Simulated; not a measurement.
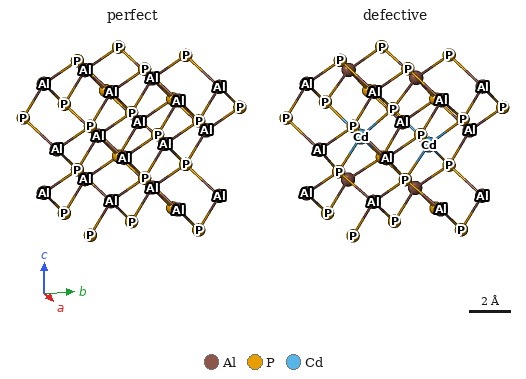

Left: perfect AlP. Right: the same region with a pair of point defects, after relaxing the atoms in a supercell of 64 sites. The picture is a ball-and-stick view of the atoms within 5.7 Å of one point, seen slightly off an axis.

All numbers below come from an electronic-structure code, DFT, PBEsol, PAW, plane waves. (plane-wave cutoff 420 eV; k-point mesh 1 × 1 × 1; mesh shifted by (0.25, 0.25, 0.25); no spin polarisation) Fermi-Dirac smearing of 0.01 eV. The axes drawn are those of the host's conventional cell.

Question: What kind of defect was made?

Answer: Two aluminium atoms are replaced by cadmium, the two sites 3.9 Å apart.

The charge state of the cell is 0.

Question: What does the relaxation do around it?

Answer: One site: in the host the Al atom has 4 P at 2.37 Å; the Cd atom ends with 4 P at 2.48 to 2.60 Å. The other site: in the host the Al atom has 4 P at 2.37 Å; the Cd atom ends with 4 P at 2.44 to 2.54 Å. Of the host's atoms, a phosphorus atom moves furthest from its site, by 0.21 Å. The Cd atom itself moves 0.05 Å from where it was put.

Timing: the PBEsol relaxation behind this (64 atoms in its input) needed 39 s of wall time on 7 threads of Arm Neoverse V2. The command was `dft run in.yaml --threads 7 --pin off --max-ram 13300MiB --runs-dir r --events-out ev --progress --plain`. The machine was shared, so the time is rough. The program was a development build.
